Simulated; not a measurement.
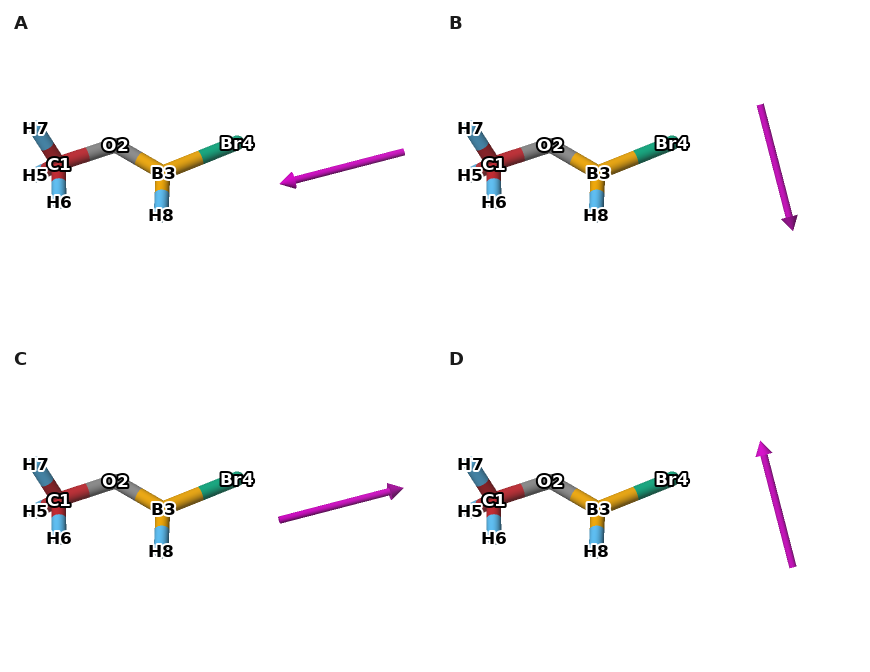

The same molecule four times, each with an arrow. The geometry was computed by an optimisation with PBE-D4/def2-SVP. No frequency run is at hand to confirm it as a minimum. Properties computed with RKS PBE-D4/def2-SVP.

Question: Which arrow points along the dipole moment, from the negative to the positive end?

Answer: A. The dipole moment is 2.75 D; it points from the side of Br4 to the side of H5, H6, H7 (the outermost atoms at the two ends).

Timing: the run behind this (8 atoms in its input) took 21 s (wall time) on 4 threads (processor not recorded). The program was a development build.
